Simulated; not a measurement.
## WNH8O: nudged elastic band (part 1 of 2)

System: WNH8O, multiplicity 2.
Method: UKS B3LYP-D4/def2-SVP.

The run did not end well. It belongs to a series of runs on one base structure; here: band between the two ends.

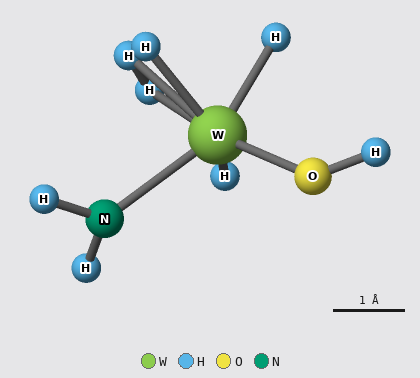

*The starting structure (ball-and-stick view, seen at a tilt). Sticks mark near contacts.*

Bond lengths as drawn: H–H 0.82 Å, H–N 1.02 Å, H–O 0.97 Å, H–W 1.72 to 1.96 Å, N–W 2.00 Å and O–W 1.88 Å.

## Input file
```yaml
crystal:
  periodic: [false, false, false]
  atoms:
    - { symbol: W, position_ang: [0.024496, 0.057411, 0.349615] }
    - { symbol: H, position_ang: [0.134889, 1.602173, 1.55269] }
    - { symbol: H, position_ang: [1.406238, 0.993953, 0.760631] }
    - { symbol: H, position_ang: [-0.663397, 1.401742, 1.601894] }
    - { symbol: H, position_ang: [-0.403547, 1.54877, -0.49652] }
    - { symbol: H, position_ang: [-1.578545, 0.242189, 0.942239] }
    - { symbol: O, position_ang: [0.224092, -1.087033, -1.12846] }
    - { symbol: H, position_ang: [0.123671, -0.923429, -2.075272] }
    - { symbol: "N", position_ang: [0.379173, -0.949274, 2.036415] }
    - { symbol: H, position_ang: [1.238191, -0.848565, 2.580303] }
    - { symbol: H, position_ang: [-0.357462, -1.245536, 2.679364] }
magnetization:
  spin_polarized: true
  initial_magnetization: 1
basis:
  gaussian: { orbitals: def2-SVP }
hamiltonian:
  xc: b3lyp
  dispersion: d4
neb:
  order_check: false
  images: 5
  f_tol: 0.03
  max_iterations: 60
  final_atoms:
    - { symbol: W, position_ang: [-0.01547193, -0.0640381, 0.06472884] }
    - { symbol: H, position_ang: [-0.17008168, 1.17704297, 2.68396687] }
    - { symbol: H, position_ang: [1.59610981, -0.11512949, 0.61044002] }
    - { symbol: H, position_ang: [0.72467908, 1.43275318, 0.39813085] }
    - { symbol: H, position_ang: [-1.2431016, 1.07666544, 0.47224492] }
    - { symbol: H, position_ang: [0.25149467, -1.57912875, 0.84331401] }
    - { symbol: O, position_ang: [-0.27925267, -0.46815948, -1.7452724] }
    - { symbol: H, position_ang: [0.09864567, -0.38629492, -2.62767311] }
    - { symbol: "N", position_ang: [-0.13770898, 0.19348298, 2.41512148] }
    - { symbol: H, position_ang: [-0.96785082, -0.25030608, 2.81119755] }
    - { symbol: H, position_ang: [0.67033745, -0.22448673, 2.87669999] }
  initial_path:
    images:
      - { positions_ang: [[0.024496, 0.057411, 0.349615], [0.134889, 1.602173, 1.55269], [1.406238, 0.993953, 0.760631], [-0.663397, 1.401742, 1.601894], [-0.403547, 1.54877, -0.49652], [-1.578545, 0.242189, 0.942239], [0.224092, -1.087033, -1.12846], [0.123671, -0.923429, -2.075272], [0.379173, -0.949274, 2.036415], [1.238191, -0.848565, 2.580303], [-0.357462, -1.245536, 2.679364]] }
      - { positions_ang: [[-0.02498388, 0.07758705, 0.23815963], [0.12394373, 1.04336587, 1.68938769], [1.36241768, 0.3795373, 0.42625026], [-0.15646279, 1.44458764, 1.08151061], [-0.77658611, 1.39423747, -0.24001032], [-1.42079431, -0.27000754, 0.62474399], [0.03389503, -0.62228867, -1.3865158], [0.24782955, -0.38430517, -2.15125935], [0.33880577, -0.7018247, 2.46003456], [0.65038371, -0.7703865, 3.01823864], [0.14935062, -0.79810175, 3.04235908]] }
      - { positions_ang: [[-0.07446377, 0.0977631, 0.12670427], [0.11299846, 0.48455874, 1.82608539], [1.31859736, -0.2348784, 0.09186952], [0.35047142, 1.48743327, 0.56112723], [-1.14962523, 1.23970493, 0.01649935], [-1.26304362, -0.78220407, 0.30724898], [-0.15630195, -0.15754435, -1.6445716], [0.3719881, 0.15481866, -2.2272467], [0.29843855, -0.45437539, 2.88365412], [0.06257643, -0.69220799, 3.45617428], [0.65616325, -0.35066749, 3.40535416]] }
      - { positions_ang: [[-0.12394365, 0.11793915, 0.0152489], [0.1020532, -0.07424839, 1.96278308], [1.27477704, -0.8492941, -0.24251122], [0.85740563, 1.53027891, 0.04074384], [-1.52266434, 1.0851724, 0.27300903], [-1.10529294, -1.29440061, -0.01024603], [-0.34649892, 0.30719998, -1.90262739], [0.49614665, 0.69394248, -2.30323405], [0.25807132, -0.20692609, 3.30727368], [-0.52523086, -0.61402949, 3.89410992], [1.16297587, 0.09676676, 3.76834924]] }
      - { positions_ang: [[-0.08778641, 0.05728007, 0.03174221], [0.01134157, 0.34284873, 2.20317768], [1.38188796, -0.60457256, 0.04180586], [0.81316345, 1.49777033, 0.15987284], [-1.42947676, 1.08233674, 0.33942099], [-0.6530304, -1.38930999, 0.27427398], [-0.3240835, 0.04874682, -1.85017573], [0.36364632, 0.33386335, -2.4113804], [0.12614456, -0.0734564, 3.00988961], [-0.67277085, -0.49278835, 3.53313913], [0.99876306, -0.01031774, 3.47113282]] }
      - { positions_ang: [[-0.05162917, -0.00337901, 0.04823553], [-0.07937006, 0.75994585, 2.44357227], [1.48899889, -0.35985103, 0.32612294], [0.76892126, 1.46526175, 0.27900184], [-1.33628918, 1.07950109, 0.40583295], [-0.20076786, -1.48421937, 0.55879399], [-0.30166809, -0.20970633, -1.79772407], [0.231146, -0.02621579, -2.51952676], [-0.00578221, 0.06001329, 2.71250555], [-0.82031083, -0.37154722, 3.17216834], [0.83455026, -0.11740224, 3.17391641]] }
      - { positions_ang: [[-0.01547193, -0.0640381, 0.06472884], [-0.17008168, 1.17704297, 2.68396687], [1.59610981, -0.11512949, 0.61044002], [0.72467908, 1.43275318, 0.39813085], [-1.2431016, 1.07666544, 0.47224492], [0.25149467, -1.57912875, 0.84331401], [-0.27925267, -0.46815948, -1.7452724], [0.09864567, -0.38629492, -2.62767311], [-0.13770898, 0.19348298, 2.41512148], [-0.96785082, -0.25030608, 2.81119755], [0.67033745, -0.22448673, 2.87669999]] }
```

Hardware: 4 threads of Intel Xeon (Sapphire Rapids), 16 GiB of memory available, shared host.

Launched with:
```bash
dft run input.yaml --threads 4 --pin off --max-ram 5120MiB --backend cpu --events-out ev --progress --plain --runs-dir out
```

## Log
```
Engine: dft, x86_64-unknown-linux-gnu
Functional definition: B3LYP
  parameter a0 = 0.2
  parameter ax = 0.72
  parameter ac = 0.81
  exchange = (1 - a0 - ax)*slater_x + ax*b88_x + a0*exact_x
  correlation = (1 - ac)*vwn_rpa_c + ac*lyp_c
1100 factors; integrals over basis functions are off by at most 2.8e-4 eV
mean field evaluation 1: about -5480.4113 eV, gradient 5.1e1 eV
mean field evaluation 2: about -5421.4456 eV, gradient 1.2e2 eV
mean field evaluation 4: about -5489.7361 eV, gradient 9.3e0 eV
mean field evaluation 8: about -5490.2316 eV, gradient 6.1e-1 eV
mean field evaluation 16: about -5490.2335 eV, gradient 5.4e-4 eV
mean field -5490.23346105 eV, -201.7623582798 hartree, gradient 7.5e-5 eV, S^2 0.755382; 0 other end points of the search recorded, 0 dependent functions left out
the calculation of the forces begins
reference -5490.23377752 eV, -201.7623699099 hartree; 19, 18 occupied and 81, 82 virtual orbitals, 1100 factors
1098 factors; integrals over basis functions are off by at most 1.3e-3 eV
mean field evaluation 32: about -5490.8275 eV, gradient 2.8e-3 eV
mean field -5490.82745419 eV, -201.7841871250 hartree, gradient 6.3e-5 eV, S^2 0.753890; 0 other end points of the search recorded, 0 dependent functions left out
[... from here on the field's lines of each further geometry are left out, up to the last ...]
NEB iter   1: max|band force component| = 1.116e2 eV/Å  barrier→ = 29.9075 eV  barrier← = 30.4862 eV  Δτ_max = 0.1967 Å  (551 SCF iters)
NEB iter   2: max|band force component| = 1.091e1 eV/Å  barrier→ = 8.5033 eV  barrier← = 9.0820 eV  Δτ_max = 0.2000 Å  (228 SCF iters)
NEB iter   3: max|band force component| = 7.117e0 eV/Å  barrier→ = 5.4698 eV  barrier← = 6.0485 eV  Δτ_max = 0.2000 Å  (208 SCF iters)
NEB iter   4: max|band force component| = 4.462e0 eV/Å  barrier→ = 3.2161 eV  barrier← = 3.7948 eV  Δτ_max = 0.2000 Å  (206 SCF iters)
NEB iter   5: max|band force component| = 2.330e0 eV/Å  barrier→ = 2.1968 eV  barrier← = 2.7755 eV  Δτ_max = 0.2000 Å  (207 SCF iters)
NEB iter   6: max|band force component| = 2.110e0 eV/Å  barrier→ = 1.6135 eV  barrier← = 2.1923 eV  Δτ_max = 0.2000 Å  (195 SCF iters)
NEB iter   7: max|band force component| = 3.294e0 eV/Å  barrier→ = 1.5752 eV  barrier← = 2.1539 eV  Δτ_max = 0.0987 Å  (199 SCF iters)
NEB iter   8: max|band force component| = 1.834e0 eV/Å  barrier→ = 1.1897 eV  barrier← = 1.7684 eV  Δτ_max = 0.1982 Å  (189 SCF iters)
NEB iter   9: max|band force component| = 1.597e0 eV/Å  barrier→ = 0.9867 eV  barrier← = 1.5655 eV  Δτ_max = 0.1978 Å  (197 SCF iters)
NEB iter  10: max|band force component| = 2.317e0 eV/Å  barrier→ = 0.7880 eV  barrier← = 1.3668 eV  Δτ_max = 0.1000 Å  (198 SCF iters)
NEB iter  11: max|band force component| = 1.868e0 eV/Å  barrier→ = 0.6767 eV  barrier← = 1.2555 eV  Δτ_max = 0.1019 Å  (182 SCF iters)
NEB iter  12: max|band force component| = 1.749e0 eV/Å  barrier→ = 0.5929 eV  barrier← = 1.1717 eV  Δτ_max = 0.2000 Å  (179 SCF iters)
NEB iter  13: max|band force component| = 1.812e0 eV/Å  barrier→ = 0.4045 eV  barrier← = 0.9833 eV  Δτ_max = 0.2000 Å  (200 SCF iters)
NEB iter  14: max|band force component| = 1.552e0 eV/Å  barrier→ = 0.2714 eV  barrier← = 0.8502 eV  Δτ_max = 0.1945 Å  (193 SCF iters)
NEB iter  15: max|band force component| = 1.496e0 eV/Å  barrier→ = 0.2159 eV  barrier← = 0.7946 eV  Δτ_max = 0.1983 Å  (190 SCF iters)
NEB iter  16: max|band force component| = 1.455e0 eV/Å  barrier→ = 0.1390 eV  barrier← = 0.7177 eV  Δτ_max = 0.1978 Å  (191 SCF iters)
NEB iter  17: max|band force component| = 1.495e0 eV/Å  barrier→ = 0.1241 eV  barrier← = 0.7029 eV  Δτ_max = 0.2000 Å  (187 SCF iters)
NEB iter  18: max|band force component| = 1.435e0 eV/Å  barrier→ = 0.2761 eV  barrier← = 0.8549 eV  Δτ_max = 0.2000 Å  (189 SCF iters)
NEB iter  19: max|band force component| = 1.160e0 eV/Å  barrier→ = 0.3982 eV  barrier← = 0.9769 eV  Δτ_max = 0.2000 Å  (193 SCF iters)
NEB iter  20: max|band force component| = 8.149e-1 eV/Å  barrier→ = 0.4592 eV  barrier← = 1.0380 eV  Δτ_max = 0.2000 Å  (185 SCF iters)
NEB iter  21: max|band force component| = 7.230e-1 eV/Å  barrier→ = 0.5698 eV  barrier← = 1.1486 eV  Δτ_max = 0.2000 Å  (185 SCF iters)
NEB iter  22: max|band force component| = 8.591e-1 eV/Å  barrier→ = 0.7361 eV  barrier← = 1.3149 eV  Δτ_max = 0.1006 Å  (187 SCF iters)
NEB iter  23: max|band force component| = 8.555e-1 eV/Å  barrier→ = 0.9097 eV  barrier← = 1.4884 eV  Δτ_max = 0.1017 Å  (185 SCF iters)
NEB iter  24: max|band force component| = 9.643e-1 eV/Å  barrier→ = 1.1306 eV  barrier← = 1.7094 eV  Δτ_max = 0.0501 Å  (188 SCF iters)
NEB iter  25: max|band force component| = 7.552e-1 eV/Å  barrier→ = 1.1513 eV  barrier← = 1.7300 eV  Δτ_max = 0.0499 Å  (184 SCF iters)
NEB iter  26: max|band force component| = 6.728e-1 eV/Å  barrier→ = 1.1743 eV  barrier← = 1.7531 eV  Δτ_max = 0.0501 Å  (185 SCF iters)
NEB iter  27: max|band force component| = 7.412e-1 eV/Å  barrier→ = 1.2270 eV  barrier← = 1.8058 eV  Δτ_max = 0.1017 Å  (186 SCF iters)
NEB iter  28: max|band force component| = 7.957e-1 eV/Å  barrier→ = 1.3720 eV  barrier← = 1.9507 eV  Δτ_max = 0.1997 Å  (182 SCF iters)
NEB iter  29: max|band force component| = 7.686e-1 eV/Å  barrier→ = 1.5627 eV  barrier← = 2.1414 eV  Δτ_max = 0.1985 Å  (185 SCF iters)
NEB iter  30: max|band force component| = 6.766e-1 eV/Å  barrier→ = 1.4992 eV  barrier← = 2.0780 eV  Δτ_max = 0.1760 Å  (191 SCF iters)
NEB iter  31: max|band force component| = 7.468e-1 eV/Å  barrier→ = 1.2314 eV  barrier← = 1.8101 eV  Δτ_max = 0.0884 Å  (182 SCF iters)
NEB iter  32: max|band force component| = 7.329e-1 eV/Å  barrier→ = 1.1149 eV  barrier← = 1.6937 eV  Δτ_max = 0.0445 Å  (185 SCF iters)
NEB iter  33: max|band force component| = 5.373e-1 eV/Å  barrier→ = 1.0707 eV  barrier← = 1.6495 eV  Δτ_max = 0.0445 Å  (189 SCF iters)
NEB iter  34: max|band force component| = 8.187e-1 eV/Å  barrier→ = 1.0083 eV  barrier← = 1.5870 eV  CI = image 2  Δτ_max = 0.0444 Å  (188 SCF iters)
NEB iter  35: max|band force component| = 7.875e-1 eV/Å  barrier→ = 1.0631 eV  barrier← = 1.6418 eV  CI = image 2  Δτ_max = 0.0887 Å  (188 SCF iters)
NEB iter  36: max|band force component| = 6.833e-1 eV/Å  barrier→ = 1.0360 eV  barrier← = 1.6147 eV  CI = image 2  Δτ_max = 0.1784 Å  (181 SCF iters)
NEB iter  37: max|band force component| = 7.871e-1 eV/Å  barrier→ = 0.9842 eV  barrier← = 1.5630 eV  CI = image 2  Δτ_max = 0.2000 Å  (179 SCF iters)
NEB iter  38: max|band force component| = 8.014e-1 eV/Å  barrier→ = 0.9808 eV  barrier← = 1.5595 eV  CI = image 2  Δτ_max = 0.2000 Å  (188 SCF iters)
NEB iter  39: max|band force component| = 8.171e-1 eV/Å  barrier→ = 1.1149 eV  barrier← = 1.6936 eV  CI = image 2  Δτ_max = 0.2000 Å  (188 SCF iters)
NEB iter  40: max|band force component| = 9.571e-1 eV/Å  barrier→ = 1.1367 eV  barrier← = 1.7155 eV  CI = image 2  Δτ_max = 0.1001 Å  (196 SCF iters)
NEB iter  41: max|band force component| = 6.371e-1 eV/Å  barrier→ = 1.1572 eV  barrier← = 1.7360 eV  CI = image 2  Δτ_max = 0.1007 Å  (185 SCF iters)
NEB iter  42: max|band force component| = 5.765e-1 eV/Å  barrier→ = 1.0450 eV  barrier← = 1.6237 eV  CI = image 2  Δτ_max = 0.1008 Å  (182 SCF iters)
NEB iter  43: max|band force component| = 6.303e-1 eV/Å  barrier→ = 1.0018 eV  barrier← = 1.5806 eV  CI = image 2  Δτ_max = 0.1008 Å  (179 SCF iters)
NEB iter  44: max|band force component| = 6.752e-1 eV/Å  barrier→ = 0.9239 eV  barrier← = 1.5026 eV  CI = image 2  Δτ_max = 0.0994 Å  (181 SCF iters)
NEB iter  45: max|band force component| = 6.912e-1 eV/Å  barrier→ = 0.8682 eV  barrier← = 1.4470 eV  CI = image 2  Δτ_max = 0.1962 Å  (183 SCF iters)
NEB iter  46: max|band force component| = 5.750e-1 eV/Å  barrier→ = 0.7816 eV  barrier← = 1.3603 eV  CI = image 2  Δτ_max = 0.1927 Å  (174 SCF iters)
NEB iter  47: max|band force component| = 3.491e-1 eV/Å  barrier→ = 0.7247 eV  barrier← = 1.3035 eV  CI = image 2  Δτ_max = 0.1499 Å  (179 SCF iters)
NEB iter  48: max|band force component| = 2.574e-1 eV/Å  barrier→ = 0.7248 eV  barrier← = 1.3035 eV  CI = image 2  Δτ_max = 0.2000 Å  (177 SCF iters)
NEB iter  49: max|band force component| = 2.713e-1 eV/Å  barrier→ = 0.7119 eV  barrier← = 1.2906 eV  CI = image 2  Δτ_max = 0.0749 Å  (178 SCF iters)
NEB iter  50: max|band force component| = 1.726e-1 eV/Å  barrier→ = 0.7079 eV  barrier← = 1.2866 eV  CI = image 2  Δτ_max = 0.1008 Å  (180 SCF iters)
NEB iter  51: max|band force component| = 2.016e-1 eV/Å  barrier→ = 0.7060 eV  barrier← = 1.2848 eV  CI = image 2  Δτ_max = 0.0500 Å  (178 SCF iters)
NEB iter  52: max|band force component| = 1.249e-1 eV/Å  barrier→ = 0.7048 eV  barrier← = 1.2835 eV  CI = image 2  Δτ_max = 0.0833 Å  (179 SCF iters)
NEB iter  53: max|band force component| = 8.786e-2 eV/Å  barrier→ = 0.7038 eV  barrier← = 1.2825 eV  CI = image 2  Δτ_max = 0.0330 Å  (175 SCF iters)
NEB iter  54: max|band force component| = 6.993e-2 eV/Å  barrier→ = 0.7030 eV  barrier← = 1.2818 eV  CI = image 2  Δτ_max = 0.0259 Å  (174 SCF iters)
NEB iter  55: max|band force component| = 6.386e-2 eV/Å  barrier→ = 0.7021 eV  barrier← = 1.2809 eV  CI = image 2  Δτ_max = 0.0203 Å  (180 SCF iters)
NEB iter  56: max|band force component| = 6.980e-2 eV/Å  barrier→ = 0.7003 eV  barrier← = 1.2791 eV  CI = image 2  Δτ_max = 0.0101 Å  (176 SCF iters)
NEB iter  57: max|band force component| = 6.614e-2 eV/Å  barrier→ = 0.6997 eV  barrier← = 1.2785 eV  CI = image 2  Δτ_max = 0.0202 Å  (156 SCF iters)
NEB iter  58: max|band force component| = 6.696e-2 eV/Å  barrier→ = 0.6985 eV  barrier← = 1.2773 eV  CI = image 2  Δτ_max = 0.0403 Å  (163 SCF iters)
NEB iter  59: max|band force component| = 6.744e-2 eV/Å  barrier→ = 0.6962 eV  barrier← = 1.2749 eV  CI = image 2  Δτ_max = 0.0557 Å  (167 SCF iters)
the calculation of the forces begins
reference -5490.79600023 eV, -201.7830312134 hartree; 19, 18 occupied and 81, 82 virtual orbitals, 1096 factors
these checks for a lower state are left out or cut short: starts, cluster_reference, orbital_swaps, neighbouring_geometries, increment
1094 factors; integrals over basis functions are off by at most 1.4e-3 eV
mean field evaluation 2368: about -5490.7256 eV, gradient 1.3e-5 eV
mean field -5490.72557822 eV, -201.7804432523 hartree, gradient 1.3e-5 eV, S^2 0.753662; 0 other end points of the search recorded, 0 dependent functions left out
the calculation of the forces begins
reference -5490.72588166 eV, -201.7804544034 hartree; 19, 18 occupied and 81, 82 virtual orbitals, 1094 factors
NEB iter  60: max|band force component| = 6.856e-2 eV/Å  barrier→ = 0.6931 eV  barrier← = 1.2719 eV  CI = image 2  Δτ_max = 0.0586 Å  (170 SCF iters)
```
